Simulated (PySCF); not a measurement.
C₄H₆F₂O₂Si (SMILES O=C/C(=C\O[SiH3])C(F)F)

```xyz
15

O     0.7082    1.6788    0.5863
C    -0.4046    1.2050    0.6913
C    -0.8150   -0.0854    0.2137
C     0.0229   -0.9473   -0.4366
O     1.2597   -0.8022   -0.7390
Si    2.4840    0.3480   -0.5914
C    -2.2345   -0.5246    0.4216
F    -2.2979   -1.7035    1.0948
F    -2.8600   -0.7558   -0.7636
H    -1.2001    1.7877    1.1923
H    -0.3951   -1.9057   -0.7558
H     3.4664   -0.4856   -1.2956
H     2.2018    1.5129   -1.4119
H     2.8971    0.4767    0.7949
H    -2.8375    0.2092    0.9773
```

Geometry: GFN2-xTB.

Level of theory: CAM-B3LYP/def2-SVPD, SCF density, gas phase (PySCF).

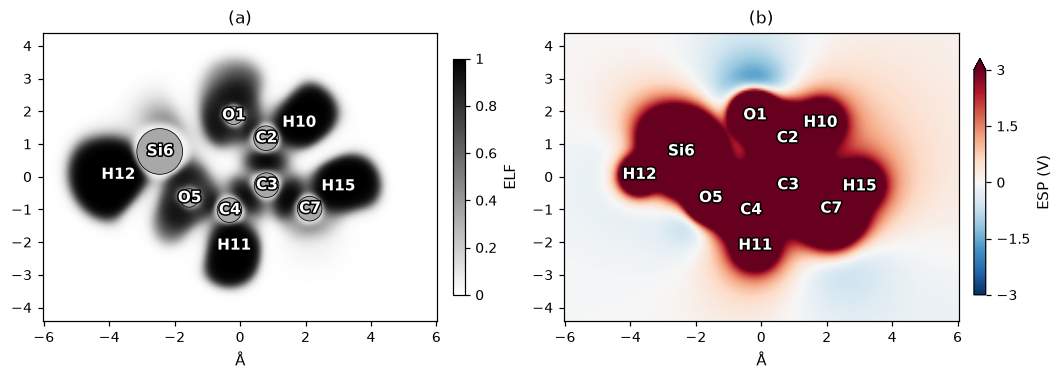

Figure 1. (a) ELF; (b) electrostatic potential on the plane of atoms C3, C2 and H10. Grey discs cover the atomic cores in the ELF map.

Interpret the plot.

- Atoms in the plane: O, C, Si and H.
- C–O (1.21 Å): the ELF peaks at about 0.90 between the atoms: a short, multiple covalent bond.
- C–C (1.37 Å): the ELF peaks at about 0.95 between the atoms: a covalent bond.
- Si–O (1.69 Å): the ELF peaks at about 0.90 between the atoms: a polar covalent bond.
- C–H (1.09 Å): the ELF climbs to about 1 towards the hydrogen, as it does in any bond to H: an ordinary covalent bond to hydrogen.
- C–O (1.28 Å): the ELF peaks at about 0.90 between the atoms (a short, strongly polar bond).
- The ELF also peaks beside O5 and O1, away from the bonds: lone-pair regions.
- In this plane, outside the dense part of the molecule, the potential is most negative (−1.6 V) near O1.

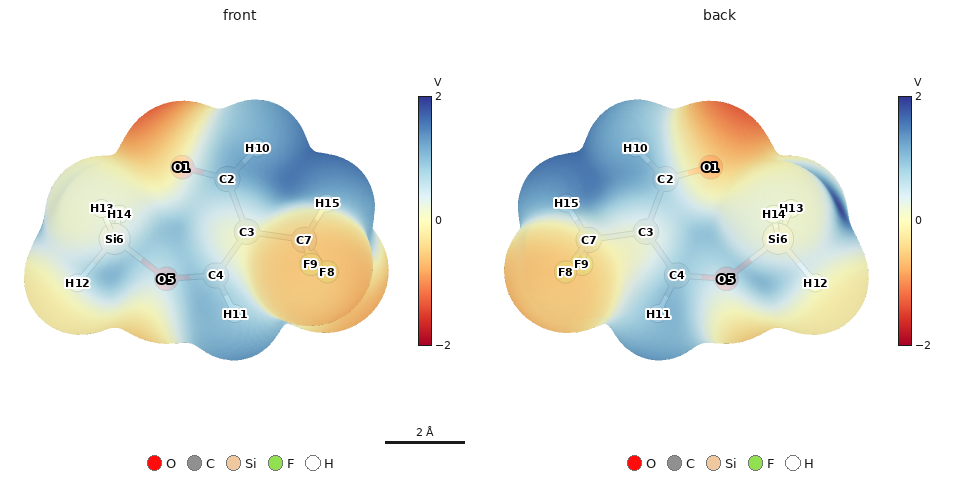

Figure 2. The electrostatic potential painted on the density surface at 0.002 e/bohr³, seen from the front and from behind; the colour scale runs from red (negative) to blue (positive).

Describe the electrostatic potential map.

The most negative region (about −1.2 V) lies over O1, the most positive (about +1.7 V) over Si6. O1 is a likely acceptor of a hydrogen bond.

Run time: the TDDFT CAM-B3LYP/def2-SVPD run behind this (15 atoms in its input) took 2.3 min of wall time on one thread of Arm Neoverse N1, with a peak memory of 1.1 GiB. The host was shared with other jobs, which can slow a run.
